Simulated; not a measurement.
# Molecular dynamics of TaH3SOF4 (part 1 of 4)

TaH3SOF4, computed with RKS B3LYP/def2-SVP.

It belongs to a series of runs on one base structure; here: dynamics from the highest image of the converged band. Figures and captions count atoms from 1; the log counts them from 0 in places.

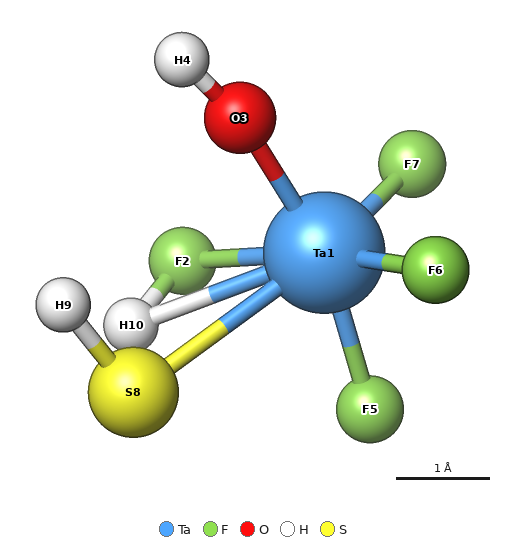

**Figure 1.** The structure as given in the input (ball-and-stick view, seen at a tilt; atoms are numbered from 1 in the order of the input). Sticks mark near contacts. Bond lengths as drawn: F–H 1.14 Å, F–Ta 1.87 to 2.17 Å, H–O 0.96 Å, H–S 1.35 Å, H–Ta 2.38 Å, O–Ta 1.88 Å and S–Ta 2.65 Å.

Key numbers:

| quantity | value |
| --- | --- |
| outcome | finished |
| mean temperature over the second half | 630 K |
| trajectory | 200 steps, 100 fs |
| ensemble | nve |
| temperature in the input | 100.0 K |
| time step | 0.5 fs |
| potential energy (last step) | −25346.7817 eV |
| mean-field energy (last step) | −25346.7817 eV |
| largest force (length of the vector) (last step) | 4.497 eV/Å |
| hardware | 4 threads of Arm Neoverse V1, 24 GiB of memory available, shared host |
| wall time | 10 min (CPU time 38 min) |
| peak memory | 0.42 GiB |

Remarks:

So short a trajectory is not equilibrated.

The input:
```yaml
crystal:
  periodic: [false, false, false]
  atoms:
    - { symbol: Ta, position_ang: [-0.122637, 0.182921, 0.168404] }
    - { symbol: F, position_ang: [1.964302, -0.38516, 0.309338] }
    - { symbol: O, position_ang: [-0.352611, -0.360572, 1.953357] }
    - { symbol: H, position_ang: [-0.296406, -0.536349, 2.895991] }
    - { symbol: F, position_ang: [0.433585, 1.029628, -1.431366] }
    - { symbol: F, position_ang: [-1.817345, 0.95478, 0.03138] }
    - { symbol: F, position_ang: [-0.3091, -1.499583, -0.629599] }
    - { symbol: S, position_ang: [1.409647, 2.139095, 1.078702] }
    - { symbol: H, position_ang: [1.319381, 1.878503, 2.4037] }
    - { symbol: H, position_ang: [2.143384, 0.679937, 0.680093] }
basis:
  gaussian: { orbitals: def2-SVP }
hamiltonian:
  xc: b3lyp
md:
  timestep: 0.5
  n_steps: 200
  ensemble: nve
  temperature: 100.0
  initial_velocities: maxwell_boltzmann
  seed: 6160
```

Launched with:
```bash
dft run input.yaml --threads 4 --pin off --max-ram 5120MiB --backend cpu --events-out ev --progress --plain --runs-dir out
```

What the program printed:
```
Engine: dft, aarch64-unknown-linux-gnu
Functional definition: B3LYP
  parameter a0 = 0.2
  parameter ax = 0.72
  parameter ac = 0.81
  exchange = (1 - a0 - ax)*slater_x + ax*b88_x + a0*exact_x
  correlation = (1 - ac)*vwn_rpa_c + ac*lyp_c
1383 factors; integrals over basis functions are off by at most 2.7e-4 eV
mean field evaluation 1: about -25333.9492 eV, gradient 8.5e1 eV
mean field evaluation 2: about -25235.8866 eV, gradient 2.4e2 eV
mean field evaluation 4: about -25345.7299 eV, gradient 1.8e1 eV
mean field evaluation 8: about -25346.3613 eV, gradient 5.3e-1 eV
mean field evaluation 16: about -25346.3618 eV, gradient 3.9e-4 eV
mean field -25346.36184702 eV, -931.4616174967 hartree, gradient 7.3e-6 eV, S^2 0.000000; 0 other end points of the search recorded, 0 dependent functions left out
the calculation of the forces begins
reference -25346.36216668 eV, -931.4616292441 hartree; 38, 38 occupied and 97, 97 virtual orbitals, 1383 factors
md step     0: t =     0.00 fs  T =   100.0 K  F+E_penalty+E_count = -25346.36184702 eV  E_kin = 0.103408 eV  conserved = -25346.25843902 eV  (32 SCF iters)
these checks for a lower state are left out or cut short: starts, cluster_reference, orbital_swaps, neighbouring_geometries, increment
1383 factors; integrals over basis functions are off by at most 2.7e-4 eV
mean field -25346.36135290 eV, -931.4615993382 hartree, gradient 1.8e-5 eV, S^2 0.000000; 0 other end points of the search recorded, 0 dependent functions left out
the calculation of the forces begins
reference -25346.36167259 eV, -931.4616110866 hartree; 38, 38 occupied and 97, 97 virtual orbitals, 1383 factors
md step     1: t =     0.50 fs  T =    99.5 K  F+E_penalty+E_count = -25346.36135290 eV  E_kin = 0.102918 eV  conserved = -25346.25843492 eV  (34 SCF iters)
[... from here on the SCF iterations and repeated set-up lines of each step are left out, up to the last step ...]
md step     2: t =     1.00 fs  T =    98.1 K  F+E_penalty+E_count = -25346.35987657 eV  E_kin = 0.101452 eV  conserved = -25346.25842493 eV  (34 SCF iters)
md step     3: t =     1.50 fs  T =    95.9 K  F+E_penalty+E_count = -25346.35757774 eV  E_kin = 0.099166 eV  conserved = -25346.25841139 eV  (34 SCF iters)
md step     4: t =     2.00 fs  T =    93.1 K  F+E_penalty+E_count = -25346.35466976 eV  E_kin = 0.096272 eV  conserved = -25346.25839775 eV  (34 SCF iters)
md step     5: t =     2.50 fs  T =    89.9 K  F+E_penalty+E_count = -25346.35136935 eV  E_kin = 0.092983 eV  conserved = -25346.25838624 eV  (34 SCF iters)
md step     6: t =     3.00 fs  T =    86.5 K  F+E_penalty+E_count = -25346.34786152 eV  E_kin = 0.089484 eV  conserved = -25346.25837761 eV  (34 SCF iters)
md step     7: t =     3.50 fs  T =    83.1 K  F+E_penalty+E_count = -25346.34428802 eV  E_kin = 0.085916 eV  conserved = -25346.25837158 eV  (34 SCF iters)
md step     8: t =     4.00 fs  T =    79.7 K  F+E_penalty+E_count = -25346.34075486 eV  E_kin = 0.082389 eV  conserved = -25346.25836589 eV  (34 SCF iters)
md step     9: t =     4.50 fs  T =    76.4 K  F+E_penalty+E_count = -25346.33735358 eV  E_kin = 0.078993 eV  conserved = -25346.25836050 eV  (34 SCF iters)
md step    10: t =     5.00 fs  T =    73.3 K  F+E_penalty+E_count = -25346.33417226 eV  E_kin = 0.075817 eV  conserved = -25346.25835502 eV  (34 SCF iters)
md step    11: t =     5.50 fs  T =    70.5 K  F+E_penalty+E_count = -25346.33129967 eV  E_kin = 0.072950 eV  conserved = -25346.25834984 eV  (34 SCF iters)
md step    12: t =     6.00 fs  T =    68.2 K  F+E_penalty+E_count = -25346.32881882 eV  E_kin = 0.070473 eV  conserved = -25346.25834554 eV  (34 SCF iters)
md step    13: t =     6.50 fs  T =    66.2 K  F+E_penalty+E_count = -25346.32679845 eV  E_kin = 0.068456 eV  conserved = -25346.25834230 eV  (34 SCF iters)
md step    14: t =     7.00 fs  T =    64.7 K  F+E_penalty+E_count = -25346.32529016 eV  E_kin = 0.066950 eV  conserved = -25346.25833984 eV  (34 SCF iters)
md step    15: t =     7.50 fs  T =    63.8 K  F+E_penalty+E_count = -25346.32433397 eV  E_kin = 0.065997 eV  conserved = -25346.25833718 eV  (34 SCF iters)
md step    16: t =     8.00 fs  T =    63.5 K  F+E_penalty+E_count = -25346.32397094 eV  E_kin = 0.065637 eV  conserved = -25346.25833397 eV  (34 SCF iters)
md step    17: t =     8.50 fs  T =    63.7 K  F+E_penalty+E_count = -25346.32425154 eV  E_kin = 0.065922 eV  conserved = -25346.25832963 eV  (34 SCF iters)
md step    18: t =     9.00 fs  T =    64.7 K  F+E_penalty+E_count = -25346.32523741 eV  E_kin = 0.066911 eV  conserved = -25346.25832599 eV  (34 SCF iters)
md step    19: t =     9.50 fs  T =    66.4 K  F+E_penalty+E_count = -25346.32698323 eV  E_kin = 0.068659 eV  conserved = -25346.25832415 eV  (34 SCF iters)
md step    20: t =    10.00 fs  T =    68.8 K  F+E_penalty+E_count = -25346.32951342 eV  E_kin = 0.071188 eV  conserved = -25346.25832568 eV  (34 SCF iters)
md step    21: t =    10.50 fs  T =    72.0 K  F+E_penalty+E_count = -25346.33279816 eV  E_kin = 0.074467 eV  conserved = -25346.25833116 eV  (34 SCF iters)
md step    22: t =    11.00 fs  T =    75.8 K  F+E_penalty+E_count = -25346.33674666 eV  E_kin = 0.078407 eV  conserved = -25346.25833933 eV  (34 SCF iters)
md step    23: t =    11.50 fs  T =    80.1 K  F+E_penalty+E_count = -25346.34122659 eV  E_kin = 0.082879 eV  conserved = -25346.25834750 eV  (34 SCF iters)
md step    24: t =    12.00 fs  T =    84.9 K  F+E_penalty+E_count = -25346.34610601 eV  E_kin = 0.087753 eV  conserved = -25346.25835252 eV  (34 SCF iters)
md step    25: t =    12.50 fs  T =    89.9 K  F+E_penalty+E_count = -25346.35130268 eV  E_kin = 0.092951 eV  conserved = -25346.25835210 eV  (34 SCF iters)
md step    26: t =    13.00 fs  T =    95.2 K  F+E_penalty+E_count = -25346.35682044 eV  E_kin = 0.098474 eV  conserved = -25346.25834608 eV  (34 SCF iters)
md step    27: t =    13.50 fs  T =   101.0 K  F+E_penalty+E_count = -25346.36275540 eV  E_kin = 0.104420 eV  conserved = -25346.25833559 eV  (34 SCF iters)
md step    28: t =    14.00 fs  T =   107.3 K  F+E_penalty+E_count = -25346.36927232 eV  E_kin = 0.110948 eV  conserved = -25346.25832438 eV  (34 SCF iters)
md step    29: t =    14.50 fs  T =   114.3 K  F+E_penalty+E_count = -25346.37655308 eV  E_kin = 0.118238 eV  conserved = -25346.25831540 eV  (34 SCF iters)
md step    30: t =    15.00 fs  T =   122.3 K  F+E_penalty+E_count = -25346.38474339 eV  E_kin = 0.126431 eV  conserved = -25346.25831231 eV  (34 SCF iters)
md step    31: t =    15.50 fs  T =   131.1 K  F+E_penalty+E_count = -25346.39390570 eV  E_kin = 0.135589 eV  conserved = -25346.25831630 eV  (34 SCF iters)
md step    32: t =    16.00 fs  T =   140.9 K  F+E_penalty+E_count = -25346.40399866 eV  E_kin = 0.145672 eV  conserved = -25346.25832698 eV  (34 SCF iters)
md step    33: t =    16.50 fs  T =   151.4 K  F+E_penalty+E_count = -25346.41488254 eV  E_kin = 0.156540 eV  conserved = -25346.25834281 eV  (34 SCF iters)
md step    34: t =    17.00 fs  T =   162.4 K  F+E_penalty+E_count = -25346.42634536 eV  E_kin = 0.167984 eV  conserved = -25346.25836125 eV  (34 SCF iters)
md step    35: t =    17.50 fs  T =   173.8 K  F+E_penalty+E_count = -25346.43814171 eV  E_kin = 0.179762 eV  conserved = -25346.25837972 eV  (34 SCF iters)
md step    36: t =    18.00 fs  T =   185.3 K  F+E_penalty+E_count = -25346.45003350 eV  E_kin = 0.191638 eV  conserved = -25346.25839557 eV  (34 SCF iters)
md step    37: t =    18.50 fs  T =   196.7 K  F+E_penalty+E_count = -25346.46182986 eV  E_kin = 0.203424 eV  conserved = -25346.25840609 eV  (34 SCF iters)
md step    38: t =    19.00 fs  T =   207.9 K  F+E_penalty+E_count = -25346.47342608 eV  E_kin = 0.215017 eV  conserved = -25346.25840860 eV  (32 SCF iters)
md step    39: t =    19.50 fs  T =   219.0 K  F+E_penalty+E_count = -25346.48484104 eV  E_kin = 0.226440 eV  conserved = -25346.25840101 eV  (34 SCF iters)
md step    40: t =    20.00 fs  T =   230.0 K  F+E_penalty+E_count = -25346.49624520 eV  E_kin = 0.237862 eV  conserved = -25346.25838299 eV  (34 SCF iters)
md step    41: t =    20.50 fs  T =   241.4 K  F+E_penalty+E_count = -25346.50796143 eV  E_kin = 0.249604 eV  conserved = -25346.25835712 eV  (33 SCF iters)
md step    42: t =    21.00 fs  T =   253.5 K  F+E_penalty+E_count = -25346.52041991 eV  E_kin = 0.262090 eV  conserved = -25346.25832984 eV  (33 SCF iters)
md step    43: t =    21.50 fs  T =   266.7 K  F+E_penalty+E_count = -25346.53405828 eV  E_kin = 0.275748 eV  conserved = -25346.25831020 eV  (34 SCF iters)
md step    44: t =    22.00 fs  T =   281.3 K  F+E_penalty+E_count = -25346.54918477 eV  E_kin = 0.290878 eV  conserved = -25346.25830709 eV  (33 SCF iters)
md step    45: t =    22.50 fs  T =   297.4 K  F+E_penalty+E_count = -25346.56584661 eV  E_kin = 0.307521 eV  conserved = -25346.25832563 eV  (34 SCF iters)
md step    46: t =    23.00 fs  T =   314.7 K  F+E_penalty+E_count = -25346.58375593 eV  E_kin = 0.325391 eV  conserved = -25346.25836465 eV  (34 SCF iters)
md step    47: t =    23.50 fs  T =   332.6 K  F+E_penalty+E_count = -25346.60231153 eV  E_kin = 0.343895 eV  conserved = -25346.25841638 eV  (34 SCF iters)
md step    48: t =    24.00 fs  T =   350.3 K  F+E_penalty+E_count = -25346.62071998 eV  E_kin = 0.362251 eV  conserved = -25346.25846891 eV  (34 SCF iters)
md step    49: t =    24.50 fs  T =   367.2 K  F+E_penalty+E_count = -25346.63818139 eV  E_kin = 0.379672 eV  conserved = -25346.25850972 eV  (34 SCF iters)
md step    50: t =    25.00 fs  T =   382.5 K  F+E_penalty+E_count = -25346.65408215 eV  E_kin = 0.395552 eV  conserved = -25346.25852986 eV  (34 SCF iters)
md step    51: t =    25.50 fs  T =   396.1 K  F+E_penalty+E_count = -25346.66813455 eV  E_kin = 0.409608 eV  conserved = -25346.25852630 eV  (33 SCF iters)
md step    52: t =    26.00 fs  T =   408.0 K  F+E_penalty+E_count = -25346.68042487 eV  E_kin = 0.421923 eV  conserved = -25346.25850222 eV  (33 SCF iters)
md step    53: t =    26.50 fs  T =   418.6 K  F+E_penalty+E_count = -25346.69136260 eV  E_kin = 0.432897 eV  conserved = -25346.25846560 eV  (33 SCF iters)
md step    54: t =    27.00 fs  T =   428.5 K  F+E_penalty+E_count = -25346.70155345 eV  E_kin = 0.443126 eV  conserved = -25346.25842765 eV  (34 SCF iters)
md step    55: t =    27.50 fs  T =   438.3 K  F+E_penalty+E_count = -25346.71163254 eV  E_kin = 0.453235 eV  conserved = -25346.25839773 eV  (33 SCF iters)
md step    56: t =    28.00 fs  T =   448.4 K  F+E_penalty+E_count = -25346.72210969 eV  E_kin = 0.463727 eV  conserved = -25346.25838297 eV  (33 SCF iters)
md step    57: t =    28.50 fs  T =   459.2 K  F+E_penalty+E_count = -25346.73325520 eV  E_kin = 0.474869 eV  conserved = -25346.25838668 eV  (34 SCF iters)
md step    58: t =    29.00 fs  T =   470.6 K  F+E_penalty+E_count = -25346.74504611 eV  E_kin = 0.486638 eV  conserved = -25346.25840825 eV  (32 SCF iters)
md step    59: t =    29.50 fs  T =   482.3 K  F+E_penalty+E_count = -25346.75717267 eV  E_kin = 0.498728 eV  conserved = -25346.25844422 eV  (34 SCF iters)
md step    60: t =    30.00 fs  T =   493.8 K  F+E_penalty+E_count = -25346.76909391 eV  E_kin = 0.510605 eV  conserved = -25346.25848889 eV  (34 SCF iters)
md step    61: t =    30.50 fs  T =   504.4 K  F+E_penalty+E_count = -25346.78012984 eV  E_kin = 0.521596 eV  conserved = -25346.25853428 eV  (33 SCF iters)
md step    62: t =    31.00 fs  T =   513.5 K  F+E_penalty+E_count = -25346.78958269 eV  E_kin = 0.531010 eV  conserved = -25346.25857223 eV  (34 SCF iters)
md step    63: t =    31.50 fs  T =   520.5 K  F+E_penalty+E_count = -25346.79687081 eV  E_kin = 0.538277 eV  conserved = -25346.25859402 eV  (33 SCF iters)
md step    64: t =    32.00 fs  T =   525.2 K  F+E_penalty+E_count = -25346.80166146 eV  E_kin = 0.543068 eV  conserved = -25346.25859332 eV  (33 SCF iters)
md step    65: t =    32.50 fs  T =   527.4 K  F+E_penalty+E_count = -25346.80396833 eV  E_kin = 0.545400 eV  conserved = -25346.25856871 eV  (34 SCF iters)
md step    66: t =    33.00 fs  T =   527.7 K  F+E_penalty+E_count = -25346.80417603 eV  E_kin = 0.545652 eV  conserved = -25346.25852444 eV  (33 SCF iters)
md step    67: t =    33.50 fs  T =   526.5 K  F+E_penalty+E_count = -25346.80296712 eV  E_kin = 0.544494 eV  conserved = -25346.25847268 eV  (33 SCF iters)
md step    68: t =    34.00 fs  T =   524.8 K  F+E_penalty+E_count = -25346.80114322 eV  E_kin = 0.542715 eV  conserved = -25346.25842847 eV  (34 SCF iters)
md step    69: t =    34.50 fs  T =   523.2 K  F+E_penalty+E_count = -25346.79939085 eV  E_kin = 0.540985 eV  conserved = -25346.25840626 eV  (33 SCF iters)
md step    70: t =    35.00 fs  T =   521.9 K  F+E_penalty+E_count = -25346.79806342 eV  E_kin = 0.539650 eV  conserved = -25346.25841352 eV  (33 SCF iters)
md step    71: t =    35.50 fs  T =   520.9 K  F+E_penalty+E_count = -25346.79706702 eV  E_kin = 0.538619 eV  conserved = -25346.25844784 eV  (33 SCF iters)
md step    72: t =    36.00 fs  T =   519.7 K  F+E_penalty+E_count = -25346.79589789 eV  E_kin = 0.537400 eV  conserved = -25346.25849759 eV  (33 SCF iters)
md step    73: t =    36.50 fs  T =   517.6 K  F+E_penalty+E_count = -25346.79382157 eV  E_kin = 0.535276 eV  conserved = -25346.25854601 eV  (33 SCF iters)
md step    74: t =    37.00 fs  T =   514.0 K  F+E_penalty+E_count = -25346.79012782 eV  E_kin = 0.531551 eV  conserved = -25346.25857700 eV  (33 SCF iters)
md step    75: t =    37.50 fs  T =   508.5 K  F+E_penalty+E_count = -25346.78437227 eV  E_kin = 0.525791 eV  conserved = -25346.25858144 eV  (33 SCF iters)
md step    76: t =    38.00 fs  T =   500.9 K  F+E_penalty+E_count = -25346.77652406 eV  E_kin = 0.517966 eV  conserved = -25346.25855783 eV  (33 SCF iters)
md step    77: t =    38.50 fs  T =   491.7 K  F+E_penalty+E_count = -25346.76698918 eV  E_kin = 0.508477 eV  conserved = -25346.25851211 eV  (33 SCF iters)
md step    78: t =    39.00 fs  T =   481.6 K  F+E_penalty+E_count = -25346.75651704 eV  E_kin = 0.498062 eV  conserved = -25346.25845534 eV  (30 SCF iters)
md step    79: t =    39.50 fs  T =   471.6 K  F+E_penalty+E_count = -25346.74603050 eV  E_kin = 0.487631 eV  conserved = -25346.25839948 eV  (32 SCF iters)
md step    80: t =    40.00 fs  T =   462.3 K  F+E_penalty+E_count = -25346.73643487 eV  E_kin = 0.478080 eV  conserved = -25346.25835486 eV  (32 SCF iters)
md step    81: t =    40.50 fs  T =   454.6 K  F+E_penalty+E_count = -25346.72845170 eV  E_kin = 0.470123 eV  conserved = -25346.25832827 eV  (32 SCF iters)
md step    82: t =    41.00 fs  T =   448.9 K  F+E_penalty+E_count = -25346.72250949 eV  E_kin = 0.464187 eV  conserved = -25346.25832240 eV  (32 SCF iters)
md step    83: t =    41.50 fs  T =   445.2 K  F+E_penalty+E_count = -25346.71870339 eV  E_kin = 0.460368 eV  conserved = -25346.25833548 eV  (32 SCF iters)
md step    84: t =    42.00 fs  T =   443.4 K  F+E_penalty+E_count = -25346.71682270 eV  E_kin = 0.458460 eV  conserved = -25346.25836270 eV  (32 SCF iters)
md step    85: t =    42.50 fs  T =   442.9 K  F+E_penalty+E_count = -25346.71643074 eV  E_kin = 0.458034 eV  conserved = -25346.25839680 eV  (32 SCF iters)
md step    86: t =    43.00 fs  T =   443.4 K  F+E_penalty+E_count = -25346.71698122 eV  E_kin = 0.458552 eV  conserved = -25346.25842958 eV  (32 SCF iters)
md step    87: t =    43.50 fs  T =   444.4 K  F+E_penalty+E_count = -25346.71795243 eV  E_kin = 0.459500 eV  conserved = -25346.25845250 eV  (32 SCF iters)
md step    88: t =    44.00 fs  T =   445.3 K  F+E_penalty+E_count = -25346.71898351 eV  E_kin = 0.460525 eV  conserved = -25346.25845826 eV  (32 SCF iters)
md step    89: t =    44.50 fs  T =   446.3 K  F+E_penalty+E_count = -25346.71999056 eV  E_kin = 0.461548 eV  conserved = -25346.25844225 eV  (32 SCF iters)
md step    90: t =    45.00 fs  T =   447.6 K  F+E_penalty+E_count = -25346.72123518 eV  E_kin = 0.462830 eV  conserved = -25346.25840516 eV  (32 SCF iters)
md step    91: t =    45.50 fs  T =   449.6 K  F+E_penalty+E_count = -25346.72331003 eV  E_kin = 0.464956 eV  conserved = -25346.25835392 eV  (32 SCF iters)
md step    92: t =    46.00 fs  T =   453.3 K  F+E_penalty+E_count = -25346.72702143 eV  E_kin = 0.468719 eV  conserved = -25346.25830211 eV  (32 SCF iters)
md step    93: t =    46.50 fs  T =   459.3 K  F+E_penalty+E_count = -25346.73317608 eV  E_kin = 0.474910 eV  conserved = -25346.25826647 eV  (32 SCF iters)
md step    94: t =    47.00 fs  T =   468.1 K  F+E_penalty+E_count = -25346.74232631 eV  E_kin = 0.484066 eV  conserved = -25346.25826026 eV  (32 SCF iters)
md step    95: t =    47.50 fs  T =   479.9 K  F+E_penalty+E_count = -25346.75456309 eV  E_kin = 0.496274 eV  conserved = -25346.25828867 eV  (32 SCF iters)
md step    96: t =    48.00 fs  T =   494.2 K  F+E_penalty+E_count = -25346.76943621 eV  E_kin = 0.511090 eV  conserved = -25346.25834603 eV  (33 SCF iters)
md step    97: t =    48.50 fs  T =   510.2 K  F+E_penalty+E_count = -25346.78603990 eV  E_kin = 0.527622 eV  conserved = -25346.25841799 eV  (29 SCF iters)
md step    98: t =    49.00 fs  T =   526.8 K  F+E_penalty+E_count = -25346.80323379 eV  E_kin = 0.544747 eV  conserved = -25346.25848675 eV  (32 SCF iters)
md step    99: t =    49.50 fs  T =   542.9 K  F+E_penalty+E_count = -25346.81992025 eV  E_kin = 0.561384 eV  conserved = -25346.25853653 eV  (32 SCF iters)
md step   100: t =    50.00 fs  T =   557.7 K  F+E_penalty+E_count = -25346.83528872 eV  E_kin = 0.576730 eV  conserved = -25346.25855909 eV  (32 SCF iters)
md step   101: t =    50.50 fs  T =   570.9 K  F+E_penalty+E_count = -25346.84895539 eV  E_kin = 0.590402 eV  conserved = -25346.25855361 eV  (32 SCF iters)
```
